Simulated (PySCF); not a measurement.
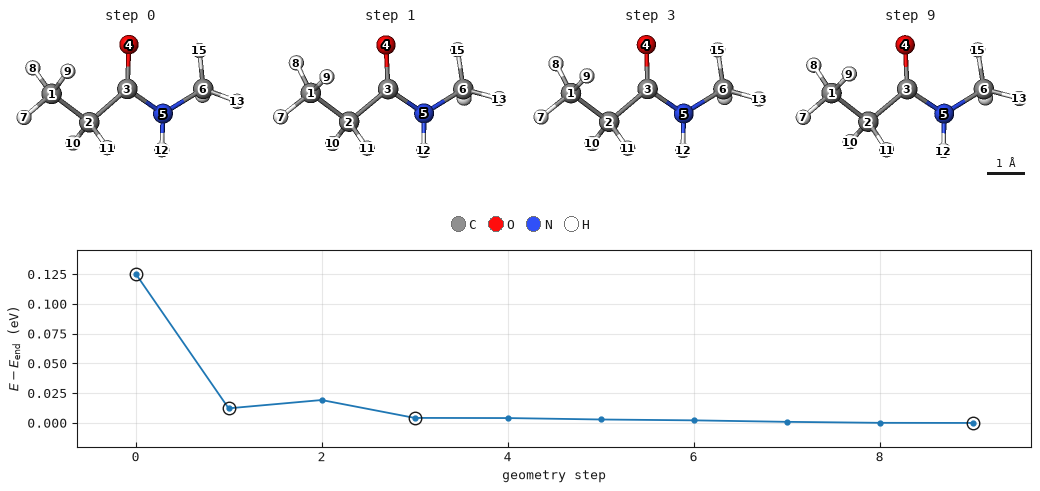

Frames of a relaxation of C₄H₉NO, marked on the history of the run. The picture is a ball-and-stick view, seen from a free direction.

The start comes from GFN2-xTB. Its atoms were then displaced at random by about 0.01 Å.

Theory: PBE0-D3(BJ)/def2-SVP geometry optimisation, gas phase (PySCF 2.14.0, density-fitted response routines). 

### Describe the path.

The largest move after the best rigid fit is that of the O atom, 0.14 Å. Largest moves by element: O 0.14 Å, H 0.13 Å, C 0.05 Å, N 0.04 Å. Among the contacts that change: C–H 1.072 → 1.103 Å, C–C 1.491 → 1.515 Å, C–H 1.117 → 1.099 Å, H–N 0.993 → 1.011 Å. Bond angles that change, for instance: C–C–O 126.9° → 122.6°, O–C–N 120.0° → 122.8°, H–C–H 108.4° → 105.7°. Over 9 geometry steps the energy falls by 0.126 eV. From step 0 to 1: an H atom moves most (0.20 Å), energy −0.113 eV. From step 1 to 3: the O atom moves most (0.04 Å), energy −0.008 eV. From step 3 to 9: an H atom moves most (0.12 Å), energy −0.004 eV.

The PBE0-D3(BJ)/def2-SVP geometry optimisation behind this (15 atoms in its input) took 2.5 min (wall time) on one thread of Intel Xeon at 2.5 GHz, with a peak memory of 0.54 GiB. The host was shared with other jobs, which can slow a run.
